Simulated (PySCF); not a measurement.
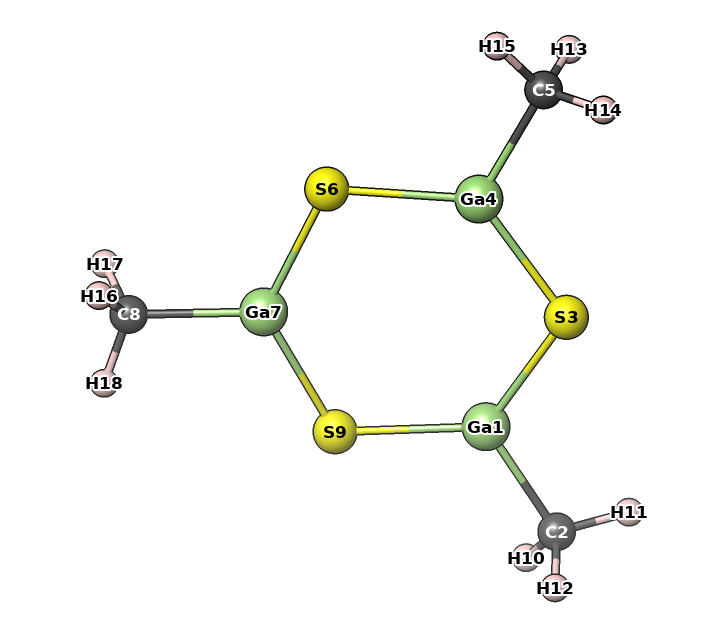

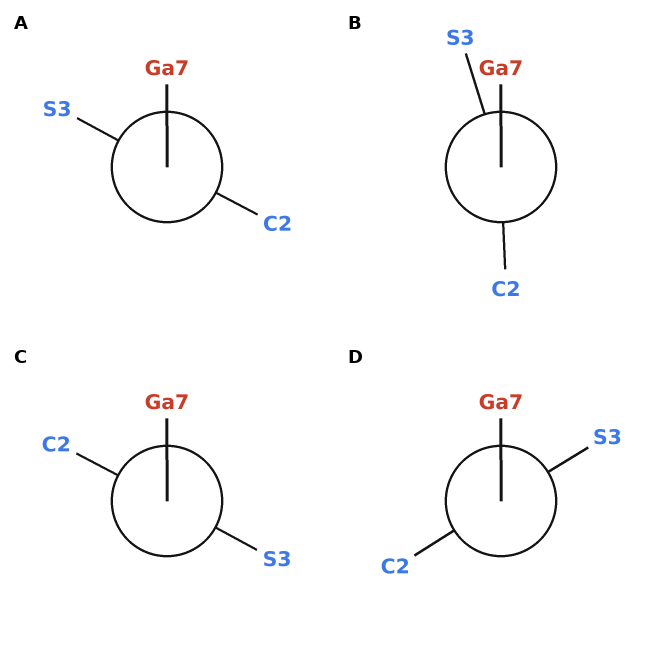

Depth is shown by fading: the farther an atom, the more it takes the colour of the background. Bonds that would overlap in a projection are set slightly apart. Computed geometry: PBE0-D3(BJ)/def2-SVP optimisation. No frequency run is at hand to confirm it as a minimum.

Question: Which Newman projection shows the view along S9–Ga1, with S9 in front?

Answer: B. The torsion angle Ga7–S9–Ga1–S3 is −2°, synperiplanar (eclipsed).

Time and hardware: the PBE0-D3(BJ)/def2-SVP geometry optimisation behind this (18 atoms in its input) took 3.3 min of wall time on 2 threads of AMD EPYC 9R45, with a peak memory of 2 GiB. The host was shared, so the time is rough.
